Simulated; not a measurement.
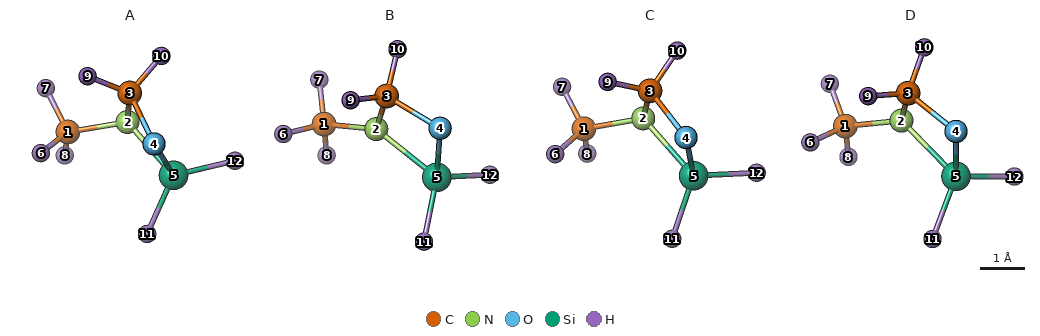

4 geometries from one relaxation of C2H7NOSi, in shuffled order. A ball-and-stick model, seen at a tilt.

The run prepares the start of a later molecular dynamics calculation, from a guessed geometry.

Theory: RKS PBE-D4/6-31G. (no spin polarisation; force threshold 0.02 eV/Å; at most 40 steps)

> Order the frames from highest to lowest energy.

A, C, D, B. They are steps 0, 2, 4, 13, at +27.9 kcal/mol, +2.72 kcal/mol, +0.74 kcal/mol relative to the last. The atom that moves furthest after the best rigid fit is H9 (0.74 Å). By element the largest moves are H 0.74 Å, O 0.69 Å, N 0.42 Å, C 0.29 Å, Si 0.10 Å. Among the contacts that change: O4–Si5 1.702 → 1.809 Å, N2–Si5 1.697 → 1.791 Å, Si5–H12 1.467 → 1.522 Å, C1–H6 1.058 → 1.112 Å. Among the angles between lasting bonds that change: C1–N2–Si5 123.5° → 141.2°, C1–N2–C3 107.6° → 124.5°, H11–Si5–H12 124.4° → 108.0°. Over 12 accepted moves (13 points after the start) the energy falls by 27.9 kcal/mol. The largest force component goes from 3.6 to 0.01 eV/Å. The line search rejected the trial step at point 12 of the run, counted from 0. The forces were under the threshold at step 11 (counted from 0), but the run went on from there. The run took 37 s on 1 thread of Arm Neoverse V2, on a shared host, peak memory 0.15 GiB.
